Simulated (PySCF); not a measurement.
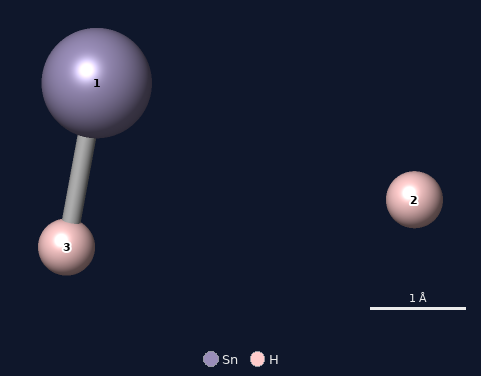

**Figure 1.** The input geometry (ball-and-stick view, seen at a tilt; atoms are numbered from 1 in the order of the input). Sticks mark near contacts. Bond lengths as drawn: H–Sn 1.80 Å.

SnH$_{2}$: single-point calculation

The run: single-point calculation of SnH$_{2}$. Method and program: QCISD(T)/STO-3G, RHF (PySCF 2.14.0).

A bond length was changed on purpose from its optimised value.

What the program printed:
```
PySCF version 2.14.0

[INPUT] num. atoms = 3
[INPUT] num. electrons = 52
[INPUT] charge = 0
[INPUT] spin (= nelec alpha-beta = 2S) = 0
[INPUT] symmetry False subgroup None
[INPUT] Mole.unit = angstrom
[INPUT] Symbol           X                Y                Z      unit          X                Y                Z       unit  Magmom
[INPUT]  1 Sn    -1.472405000000   0.001832000000  -2.445506000000 AA   -2.782442194440   0.003461978260  -4.621336575981 Bohr   0.0
[INPUT]  2 H      1.236480000000  -0.017770000000   0.442810000000 AA    2.336608558502  -0.033580433234   0.836789625219 Bohr   0.0
[INPUT]  3 H     -2.719205000000   0.037322000000  -1.148176000000 AA   -5.138552726548   0.070528358421  -2.169738182799 Bohr   0.0

nuclear repulsion = 21.5078124346289
number of shells = 13
number of NR pGTOs = 87
number of NR cGTOs = 29
basis = sto-3g
ecp = {}

******** <class 'pyscf.scf.hf.RHF'> ********
method = RHF
initial guess = minao
damping factor = 0
level_shift factor = 0
DIIS = <class 'pyscf.scf.diis.CDIIS'>
diis_start_cycle = 1
diis_space = 8
diis_damp = 0
SCF conv_tol = 1e-10
SCF conv_tol_grad = None
SCF max_cycles = 50
direct_scf = True
direct_scf_tol = 1e-13
Set gradient conv threshold to 1e-05
Initial guess from minao.
init E= -5946.84248486936
  HOMO = -0.321557962216533  LUMO = -0.319266934397285  gap/eV = 0.06234
cycle= 1 E= -5963.68798437732  delta_E= -16.8  |g|= 0.329  |ddm|= 2.45
  HOMO = -0.038369347974458  LUMO = 0.118703852939295  gap/eV = 4.27418
cycle= 2 E= -5963.92603327684  delta_E= -0.238  |g|= 0.19  |ddm|= 3.12
  HOMO = -0.00222088103965634  LUMO = 0.0528303802496322  gap/eV = 1.49802
cycle= 3 E= -5964.06290724206  delta_E= -0.137  |g|= 0.0794  |ddm|= 1.47
  HOMO = -0.050278148924441  LUMO = 0.0870761304347615  gap/eV = 3.73760
cycle= 4 E= -5964.06951209351  delta_E= -0.0066  |g|= 0.0416  |ddm|= 0.183
  HOMO = -0.0649448610473655  LUMO = 0.0978965336572055  gap/eV = 4.43114
cycle= 5 E= -5964.07168185495  delta_E= -0.00217  |g|= 0.0113  |ddm|= 0.148
  HOMO = -0.0638928918993149  LUMO = 0.098835750211179  gap/eV = 4.42807
cycle= 6 E= -5964.07182519656  delta_E= -0.000143  |g|= 0.00271  |ddm|= 0.0369
  HOMO = -0.0649556280805124  LUMO = 0.100270396952643  gap/eV = 4.49603
cycle= 7 E= -5964.07183397088  delta_E= -8.77e-06  |g|= 0.000258  |ddm|= 0.00984
  HOMO = -0.0647702188014048  LUMO = 0.100103739557198  gap/eV = 4.48645
cycle= 8 E= -5964.07183402715  delta_E= -5.63e-08  |g|= 0.000157  |ddm|= 0.000675
  HOMO = -0.0647452062218813  LUMO = 0.100130811479638  gap/eV = 4.48650
cycle= 9 E= -5964.07183405616  delta_E= -2.9e-08  |g|= 1.16e-05  |ddm|= 0.000565
  HOMO = -0.0647586083233903  LUMO = 0.10014337695191  gap/eV = 4.48721
cycle= 10 E= -5964.07183405637  delta_E= -2.11e-10  |g|= 1.51e-06  |ddm|= 5.6e-05
  HOMO = -0.0647581474771476  LUMO = 0.100143598255602  gap/eV = 4.48721
cycle= 11 E= -5964.07183405633  delta_E= 3.64e-11  |g|= 2.36e-07  |ddm|= 5.54e-06
  HOMO = -0.0647579753393055  LUMO = 0.100143594567985  gap/eV = 4.48720
Extra cycle  E= -5964.07183405634  delta_E= -8.19e-12  |g|= 3.46e-07  |ddm|= 2.11e-06
converged SCF energy = -5964.07183405634

******** <class 'pyscf.cc.qcisd.QCISD'> ********
QCISD nocc = 8, nmo = 11
frozen orbitals 18
max_cycle = 50
direct = 0
conv_tol = 1e-07
conv_tol_normt = 1e-05
diis_space = 6
diis_start_cycle = 0
diis_start_energy_diff = 1e+09
Init t2, MP2 energy = -5964.21402036568  E_corr(MP2) -0.142186309332811
Init E_corr(QCISD) = -0.142186309333157
cycle = 1  E_corr(QCISD) = -0.17720360271592  dE = -0.0350172934  norm(t1,t2) = 0.46484
cycle = 2  E_corr(QCISD) = -0.240525939613814  dE = -0.0633223369  norm(t1,t2) = 0.532584
cycle = 3  E_corr(QCISD) = -0.208138586590869  dE = 0.032387353  norm(t1,t2) = 0.895518
cycle = 4  E_corr(QCISD) = -0.210561410163091  dE = -0.00242282357  norm(t1,t2) = 0.0524152
cycle = 5  E_corr(QCISD) = -0.212033875929924  dE = -0.00147246577  norm(t1,t2) = 0.00755062
cycle = 6  E_corr(QCISD) = -0.212218868706551  dE = -0.000184992777  norm(t1,t2) = 0.00470867
cycle = 7  E_corr(QCISD) = -0.212154228843241  dE = 6.46398633e-05  norm(t1,t2) = 0.00113707
cycle = 8  E_corr(QCISD) = -0.212155523163136  dE = -1.29431989e-06  norm(t1,t2) = 0.000786589
cycle = 9  E_corr(QCISD) = -0.212150500830272  dE = 5.02233286e-06  norm(t1,t2) = 0.000225057
cycle = 10  E_corr(QCISD) = -0.212153215404457  dE = -2.71457418e-06  norm(t1,t2) = 4.76458e-05
cycle = 11  E_corr(QCISD) = -0.21215316918915  dE = 4.62153064e-08  norm(t1,t2) = 2.74396e-05
cycle = 12  E_corr(QCISD) = -0.212152995331263  dE = 1.73857887e-07  norm(t1,t2) = 6.07503e-06
cycle = 13  E_corr(QCISD) = -0.212152999630158  dE = -4.29889577e-09  norm(t1,t2) = 2.86319e-06
```

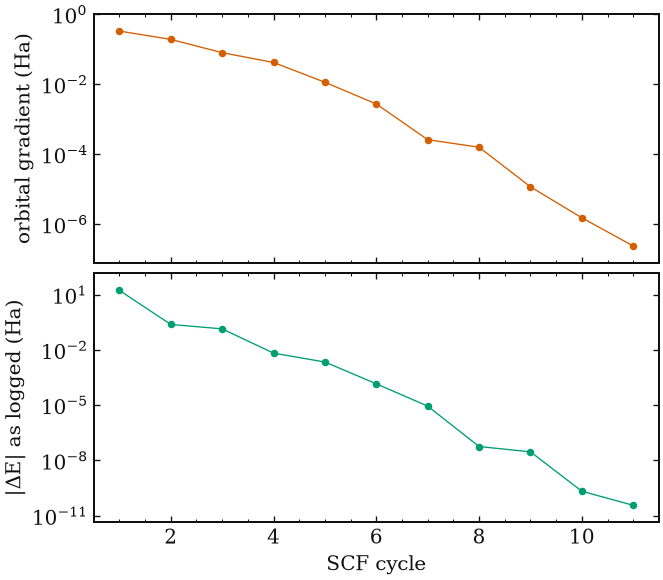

**Figure 2.** Convergence of the self-consistent field: orbital gradient and size of the energy change against the SCF cycle. The residual falls at every step.

```
QCISD converged
E(QCISD) = -5964.283987055973  E_corr = -0.2121529996301585
QCISD(T) correction = -0.000135892714515534
total energy: -5964.28412295 hartree
```

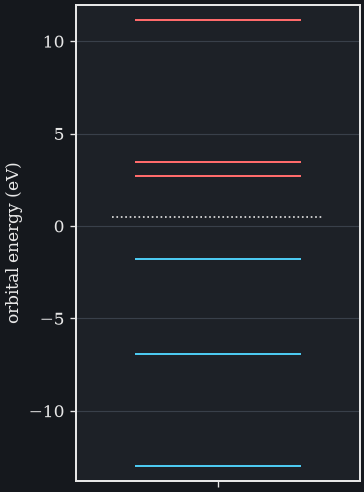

**Figure 3.** Orbital energies near the frontier (SCF reference); the dotted line parts filled from empty levels, and levels within 0.02 eV of each other stand side by side. Highest filled −1.76 eV, lowest empty 2.73 eV, 4.49 eV apart.

This output came from the following input.

Input (run.py):
```python
from pyscf import gto, cc

mol = gto.M(
    atom='Sn -1.472405 0.001832 -2.445506; H 1.236480 -0.017770 0.442810; H -2.719205 0.037322 -1.148176',
    basis='sto-3g',
    max_memory=1860,
    verbose=4,
    charge=0,
    spin=0,
)

mf = mol.RHF()
mf.conv_tol = 1e-10
mf.kernel()
if not mf.converged:
    mf = mf.newton().run(mf.mo_coeff, mf.mo_occ)

mycc = cc.QCISD(mf, frozen=18)
mycc.kernel()
e_t = mycc.qcisd_t()
energy = mycc.e_tot + e_t
print(f'total energy: {energy:.8f} hartree')
```

Command:
```bash
OMP_NUM_THREADS=1 python run.py
```

Summary:

| quantity | value |
| --- | --- |
| outcome | converged |
| total energy | −5964.284123 hartree |
| SCF energy | −5964.071834 hartree |
| correlation energy | −0.212289 hartree |
| (T) correction | −0.000136 hartree |
| basis functions | 29 |
| T1 diagnostic | 0.072 |
| HOMO of the SCF reference | −1.76 eV |
| LUMO of the SCF reference | 2.73 eV |
| hardware | 1 thread of AMD EPYC (Zen 5), 16 GiB of memory available, shared host |
| wall time | 0.52 s |
| peak memory | 0.12 GiB |

Also noted for this run: large T1 diagnostic; no relativistic term for heavy atoms.
